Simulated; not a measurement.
```xyz
3
charge -1, multiplicity 1
F     0.0000    0.0000   -1.1439
H     0.0000    0.0000    0.0000
F     0.0000    0.0000    1.1439
```

Geometry: a fixed input geometry, not necessarily a minimum.

Work out the structure from the coordinates.

It has 3 atoms: 1 hydrogen and 2 fluorine (HF2(-)). All atoms lie on one line.

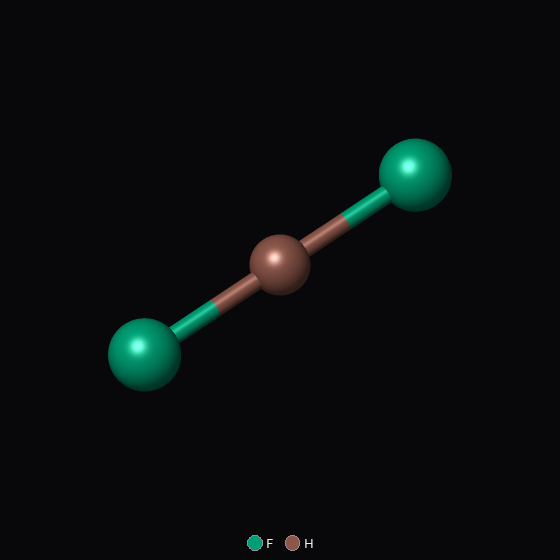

Simulated data, not a measurement (program: the program).
